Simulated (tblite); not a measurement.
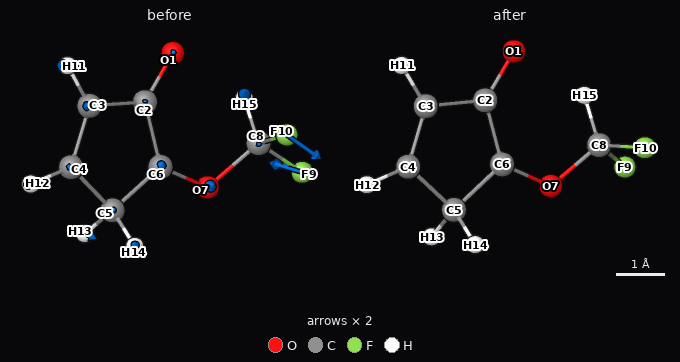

The structure of C₆H₅F₂O₂ (multiplicity 2) before (left) and after (right) a relaxation, at one scale. The blue arrows give the displacements, 2 times their true length.

The picture is a ball-and-stick view, seen at a tilt.

These are results of GFN2-xTB geometry optimisation, gas phase in tblite 0.8.0, not measurements. 

What changed between the two?

The energy falls by 4.75 kcal/mol in 85 geometry steps. The atom that moves furthest after the best rigid fit is F10 (0.52 Å). Largest moves by element: F 0.52 Å, H 0.37 Å, O 0.22 Å, C 0.12 Å. Among the contacts that change: O7–C8 1.431 → 1.376 Å, C2–C6 1.469 → 1.438 Å, C6–O7 1.373 → 1.348 Å, C8–F9 1.363 → 1.339 Å. Bond angles that change, for instance: C6–O7–C8 114.1° → 119.2°, F10–C8–H15 112.8° → 108.7°, C2–C3–C4 107.4° → 110.8°. Groups turn about O7–C8 by about 30°.

Cost: the GFN2-xTB geometry optimisation behind this (15 atoms in its input) needed 0.43 s on one thread of Arm Neoverse V2, with a peak memory of 0.18 GiB. The host was shared with other jobs, which can slow a run.
